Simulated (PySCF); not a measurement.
# C5H8F2: a tour of settings, part 2 of 2

PySCF 2.14.0. Atoms count from 0. The steps go on from the part before.

### Step 3. NMR shieldings: LDA/6-31G

The job: settings as JSON, then the geometry in Å.

```
{"job": {"kind": "nmr", "xc": "LDA", "basis": "6-31G", "pop": false, "grid": 1}, "charge": 0, "multiplicity": 1}
F      3.388471    -0.233268    -0.348932
C      2.064203    -0.517406    -0.127059
C      1.326093     0.729081     0.253055
C      0.025167     0.818595     0.476039
C     -0.960026    -0.304110     0.388294
C     -2.040495     0.014131    -0.642494
F     -2.961327    -1.003452    -0.690643
H      1.681005    -0.955606    -1.056690
H      2.036674    -1.268303     0.672652
H      1.958795     1.599913     0.344033
H     -0.397401     1.776464     0.746228
H     -1.446372    -0.440206     1.358392
H     -0.471740    -1.240325     0.118428
H     -2.588981     0.925380    -0.381706
H     -1.618480     0.107103    -1.648475
```

With the program's defaults for keys left out, this is: GIAO LDA/6-31G NMR shielding, non-relativistic, gas phase.

Log:

```text
final grid: 56280 points
cycle   1  E = -391.6835823166  dE =  6.874e-01  |g| = 7.196e-01  |ddm| = 3.533e+00
cycle   2  E = -391.5288199540  dE =  1.548e-01  |g| = 1.219e+00  |ddm| = 2.380e+00
cycle   3  E = -391.7849399232  dE = -2.561e-01  |g| = 1.439e-01  |ddm| = 1.494e+00
cycle   4  E = -391.7897896736  dE = -4.850e-03  |g| = 3.469e-02  |ddm| = 1.958e-01
cycle   5  E = -391.7899284905  dE = -1.388e-04  |g| = 2.483e-02  |ddm| = 5.269e-02
cycle   6  E = -391.7900961313  dE = -1.676e-04  |g| = 3.347e-03  |ddm| = 2.693e-02
cycle   7  E = -391.7900988507  dE = -2.719e-06  |g| = 1.272e-03  |ddm| = 4.595e-03
cycle   8  E = -391.7900992422  dE = -3.915e-07  |g| = 8.499e-05  |ddm| = 1.416e-03
cycle   9  E = -391.7900992433  dE = -1.122e-09  |g| = 5.610e-05  |ddm| = 1.709e-04
cycle  10  E = -391.7900992438  dE = -5.118e-10  |g| = 1.127e-05  |ddm| = 7.384e-05
converged SCF energy = -391.7900992438

GIAO shielding tensors (ppm)
atom      isotropic    diamagn.    paramagn.     s11        s22        s33       span
  0 F      430.870     464.080     -33.210    402.835    409.483    480.293     77.458
  1 C      115.544     248.728    -133.184     83.653     95.637    167.342     83.689
  2 C       65.931     250.564    -184.633    -24.016     78.305    143.503    167.519
  3 C       80.873     253.574    -172.701    -11.689     79.661    174.648    186.337
  4 C      162.773     247.428     -84.655    139.294    171.045    177.981     38.687
  5 C      115.222     243.635    -128.413     75.296     95.852    174.519     99.223
  6 F      410.397     465.430     -55.033    369.974    401.880    459.336     89.362
  7 H       26.515      29.732      -3.217     21.505     27.482     30.557      9.052
  8 H       26.542      29.192      -2.650     21.723     27.918     29.984      8.261
  9 H       26.285      28.883      -2.598     25.218     25.554     28.084      2.866
 10 H       26.770      29.600      -2.830     24.474     27.144     28.692      4.218
 11 H       29.803      29.628       0.175     26.524     28.209     34.675      8.152
 12 H       30.070      31.603      -1.534     25.960     30.638     33.611      7.651
 13 H       27.447      28.566      -1.119     23.058     28.372     30.912      7.854
 14 H       27.537      28.433      -0.897     23.650     28.782     30.178      6.528
```

It took 7.5 s on 1 thread of Intel Xeon at 2.60GHz, shared host.

The references, computed at this level on geometries of the same kind, shield at (ppm): ¹H TMS 32.51, ¹³C TMS 198.3, ¹⁹F CFCl3 132.3. Their shielding less the atom's gives the shift. The references are single molecules in the gas phase, so shifts against H2O, NH3, PH3, H3PO4 or CFCl3 are not on the usual liquid scales and can be off by tens of ppm. Atoms listed in one row are averaged.

```csv
atoms,environment,σ (ppm),δ (ppm)
C2,alkene CH,65.9,132.4
C3,alkene CH,80.9,117.5
C5,sp3 CH2 bonded to F,115.2,83.1
C1,allylic sp3 CH2 bonded to F,115.5,82.8
C4,allylic sp3 CH2,162.8,35.6
H9,hydrogen on an alkene CH,26.29,6.23
"H7, H8",hydrogen on an allylic sp3 CH2 bonded to F,26.53,5.98
H10,hydrogen on an alkene CH,26.77,5.74
"H13, H14",hydrogen on an sp3 CH2 bonded to F,27.49,5.02
"H11, H12",hydrogen on an allylic sp3 CH2,29.94,2.58
F6,fluorine on an sp3 carbon,410.4,-278.1
F0,fluorine on an sp3 carbon,430.9,-298.6
```

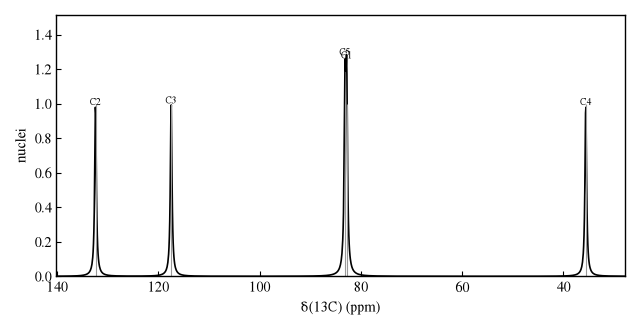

¹³C lines at the computed shifts, without couplings. Lines are broadened to a width of 0.39 ppm (Lorentzian).

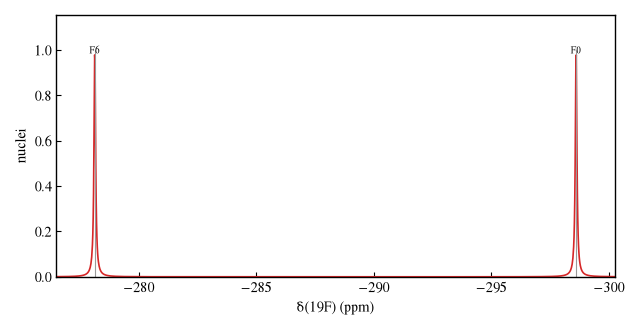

¹⁹F lines at the computed shifts, without couplings. Lines are broadened to a width of 0.08 ppm (Lorentzian).

### Step 4. Shielding tensors: PBE0/pcSseg-1

The job: settings as JSON, then the geometry in Å.

```
{"job": {"kind": "nmr", "xc": "PBE0", "basis": "pcSseg-1", "pop": false, "grid": 0, "scf": {"max_cycle": 92}}, "charge": 0, "multiplicity": 1}
F      3.727318    -0.256595    -0.383825
C      2.270623    -0.569147    -0.139765
C      1.458702     0.801989     0.278360
C      0.027684     0.900454     0.523643
C     -1.056029    -0.334521     0.427123
C     -2.244544     0.015544    -0.706743
F     -3.257460    -1.103797    -0.759707
H      1.849106    -1.051167    -1.162359
H      2.240341    -1.395133     0.739917
H      2.154674     1.759904     0.378436
H     -0.437141     1.954110     0.820851
H     -1.591009    -0.484227     1.494231
H     -0.518914    -1.364358     0.130271
H     -2.847879     1.017918    -0.419877
H     -1.780328     0.117813    -1.813322
```

Level: GIAO PBE0/pcSseg-1 NMR shielding, non-relativistic, gas phase.

Log:

```text
final grid: 12568 points
cycle   1  E = -394.2564023726  dE = -3.962e-01  |g| = 7.305e-01  |ddm| = 3.004e+00
cycle   2  E = -394.0799800473  dE =  1.764e-01  |g| = 1.302e+00  |ddm| = 1.310e+00
cycle   3  E = -394.3544162480  dE = -2.744e-01  |g| = 4.330e-02  |ddm| = 8.635e-01
cycle   4  E = -394.3546252146  dE = -2.090e-04  |g| = 3.315e-02  |ddm| = 6.097e-02
cycle   5  E = -394.3549108386  dE = -2.856e-04  |g| = 7.862e-03  |ddm| = 3.153e-02
cycle   6  E = -394.3549204806  dE = -9.642e-06  |g| = 4.688e-03  |ddm| = 7.949e-03
cycle   7  E = -394.3549261861  dE = -5.705e-06  |g| = 8.556e-04  |ddm| = 3.759e-03
cycle   8  E = -394.3549263606  dE = -1.745e-07  |g| = 2.990e-04  |ddm| = 8.640e-04
cycle   9  E = -394.3549263789  dE = -1.837e-08  |g| = 5.761e-05  |ddm| = 2.064e-04
cycle  10  E = -394.3549263794  dE = -4.974e-10  |g| = 1.719e-05  |ddm| = 4.315e-05
converged SCF energy = -394.3549263794

GIAO shielding tensors (ppm)
atom      isotropic    diamagn.    paramagn.     s11        s22        s33       span
  0 F      348.071     468.808    -120.737    268.716    348.327    427.172    158.456
  1 C       66.173     247.544    -181.371     30.768     44.951    122.800     92.033
  2 C        9.753     253.474    -243.722   -107.327     30.836    105.748    213.075
  3 C       23.858     257.466    -233.609    -93.832     35.419    129.986    223.819
  4 C      119.363     247.241    -127.877     92.658    126.906    138.526     45.867
  5 C       65.740     245.416    -179.676     22.552     45.392    129.276    106.724
  6 F      337.863     469.304    -131.441    276.837    324.582    412.170    135.333
  7 H       23.448      27.250      -3.801     19.768     23.759     26.819      7.051
  8 H       23.454      26.211      -2.757     20.003     24.054     26.304      6.302
  9 H       22.837      26.903      -4.066     20.921     21.947     25.643      4.722
 10 H       23.520      28.760      -5.241     21.579     22.941     26.040      4.460
 11 H       26.001      27.235      -1.234     23.251     25.181     29.572      6.321
 12 H       26.126      29.858      -3.731     22.946     26.822     28.612      5.667
 13 H       24.242      25.543      -1.301     20.930     25.092     26.703      5.773
 14 H       24.344      26.580      -2.236     21.279     25.404     26.348      5.068
```

Run time: 8.6 s. Hardware: 1 thread of Intel Xeon at 2.60GHz, shared host; peak memory 0.76 GiB.

It converged, yet the result is unsound: all coordinates were scaled by 1.1; grid level 0 is too coarse. Its HOMO lies at -7.56 eV, against -6.27 eV in step 3 (LDA/6-31G), a different level, so the two don't compare directly.

### Step 5. Spin-spin couplings: KT3/pcX-1

The job: settings as JSON, then the geometry in Å.

```
{"job": {"kind": "j", "xc": "KT3", "basis": "pcX-1", "scf": {"guess": "1e", "max_cycle": 88}}, "charge": 0, "multiplicity": 1}
F      3.388471    -0.233268    -0.348932
C      2.064203    -0.517406    -0.127059
C      1.326093     0.729081     0.253055
C      0.025167     0.818595     0.476039
C     -0.960026    -0.304110     0.388294
C     -2.040495     0.014131    -0.642494
F     -2.961327    -1.003452    -0.690643
H      1.681005    -0.955606    -1.056690
H      2.036674    -1.268303     0.672652
H      1.958795     1.599913     0.344033
H     -0.397401     1.776464     0.746228
H     -1.446372    -0.440206     1.358392
H     -0.471740    -1.240325     0.118428
H     -2.588981     0.925380    -0.381706
H     -1.618480     0.107103    -1.648475
```

Method: KT3/pcX-1.

Log:

```text
KeyError: 'Element h (Z=1) not found in basis pcX-1 version 1'
```

It took 0.02 s on 1 thread of Intel Xeon at 2.60GHz, shared host.

**What went wrong.** The basis pcX-1 has no functions for an element of the molecule, so the input was refused before any integral. The remedy is to choose a basis that covers all elements.

### Step 6. Excited states and response: B97-D/6-311G**

Settings changed since step 5:

```diff
@@ -1,2 +1,2 @@
-{"job": {"kind": "j", "xc": "KT3", "basis": "pcX-1", "scf": {"guess": "1e", "max_cycle": 88}}, "charge": 0, "multiplicity": 1}
+{"job": {"kind": "uv", "xc": "B97-D", "basis": "6-311G**", "nstates": 3, "ntriplets": 5, "tda": true, "scf": {"aux": "sto-3g", "max_cycle": 90}}, "charge": 0, "multiplicity": 1}
 F      3.388471    -0.233268    -0.348932
```

With the program's defaults for keys left out, this is: TDA B97-D/6-311G**, vertical, gas phase, core orbitals frozen in the response.

Log:

```text
final grid: 122224 points
cycle   1  E = -401.4199079253  dE = -3.982e-01  |g| = 7.559e-01  |ddm| = 3.208e+00
cycle   2  E = -401.3743858125  dE =  4.552e-02  |g| = 9.495e-01  |ddm| = 1.264e+00
cycle   3  E = -401.5197933123  dE = -1.454e-01  |g| = 1.204e-01  |ddm| = 8.892e-01
cycle   4  E = -401.5221856901  dE = -2.392e-03  |g| = 4.393e-02  |ddm| = 1.146e-01
cycle   5  E = -401.5226784370  dE = -4.927e-04  |g| = 8.966e-03  |ddm| = 4.282e-02
cycle   6  E = -401.5226919665  dE = -1.353e-05  |g| = 5.311e-03  |ddm| = 9.908e-03
cycle   7  E = -401.5226978482  dE = -5.882e-06  |g| = 2.554e-03  |ddm| = 5.173e-03
cycle   8  E = -401.5226996074  dE = -1.759e-06  |g| = 4.015e-04  |ddm| = 2.006e-03
cycle   9  E = -401.5226996445  dE = -3.708e-08  |g| = 4.529e-05  |ddm| = 3.116e-04
cycle  10  E = -401.5226996449  dE = -3.776e-10  |g| = 2.537e-05  |ddm| = 5.861e-05
converged SCF energy = -401.5226996449

Static polarisability (au): isotropic 47.099, principal 33.812 41.326 66.158

Singlet excitations
state   eV       nm        f      main configurations
  1   7.7632    159.7   0.27528   H-1->L 0.51, H->L 0.43
  2   8.0323    154.4   0.00368   H-2->L 0.99
  3   8.2137    150.9   0.06846   H-3->L 0.47, H-1->L 0.30, H->L 0.15

Triplet excitations (Tamm-Dancoff, eV): 4.9822 7.8747 7.9618 8.2233 8.2826
```

Run time: 17 s. Hardware: 1 thread of Intel Xeon at 2.60GHz, shared host.

The run ended normally, but its values are not to be used for the molecule: the fitting basis sto-3g is not made for Coulomb and exchange fitting here. Its HOMO lies at -5.94 eV, against -6.27 eV in step 3 (LDA/6-31G), a different level, so the two don't compare directly.

### Step 7. Summary of results

This closing draws on all 2 parts.

```
                                                          quantity                                            value
                    largest coupling of the table (mPW1PW91/6-31G)                         ¹J(C,F) C5–F6, -232.6 Hz
                                ¹³C shifts against TMS (LDA/6-31G)               132.4, 117.5, 83.1, 82.8, 35.6 ppm
¹H shifts against TMS (LDA/6-31G, means over atoms taken as alike)                 6.23, 5.98, 5.74, 5.02, 2.58 ppm
                              ¹⁹F shifts against CFCl3 (LDA/6-31G)                               -278.1, -298.6 ppm
                                     property runs in this session  5, of which 1 failed and 2 gave unsound results
```

What this shows: Single values in the summary come from the first sound run of each kind (mPW1PW91/6-31G; LDA/6-31G), which need not be the best level. Of the pairs tabulated at mPW1PW91/6-31G, C5–F6 couples most strongly (-232.6 Hz; Fermi contact -280.4 Hz). Couplings across rotatable bonds belong to this one conformer; where others are populated, the observed values are averages, and the simulated multiplets take (2 J gauche + J anti)/3 across rotating chain bonds. Density functionals describe couplings to fluorine poorly, F–F couplings above all, so those rows are rough. At LDA/6-31G: The largest span, 186 ppm, is at C3, where the paramagnetic term is -173 ppm. Couplings from bases without tight functions are rough.
